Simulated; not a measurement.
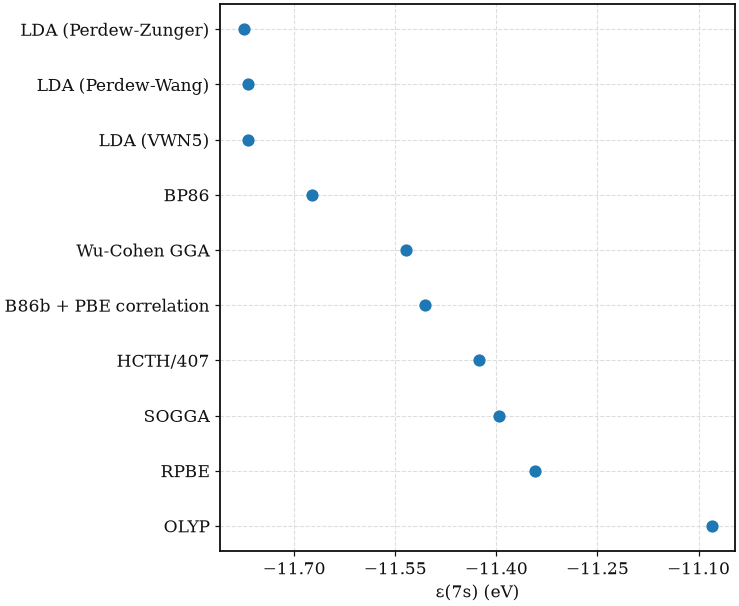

The Lr⁺ ion in the configuration [Rn] 5f14 7s2. All runs are Dirac and spherical, computed with the in-house radial solver. The plot shows the eigenvalue (eV) of the 7s orbital by 10 methods.

> Rank the methods.

The deepest is LDA (Perdew-Zunger) (−11.77) and the shallowest OLYP (−11.08), a spread of 0.694 eV. In order (eV): LDA (Perdew-Zunger) (−11.77), LDA (Perdew-Wang) (−11.77), LDA (VWN5) (−11.77), BP86 (−11.67), Wu-Cohen GGA (−11.53), B86b + PBE correlation (−11.51), HCTH/407 (−11.43), SOGGA (−11.40), RPBE (−11.34), OLYP (−11.08).

Run times: 10 timed runs behind this took 0.28 to 0.3 s of wall time each (median 0.3 s), on one thread (processor not recorded).
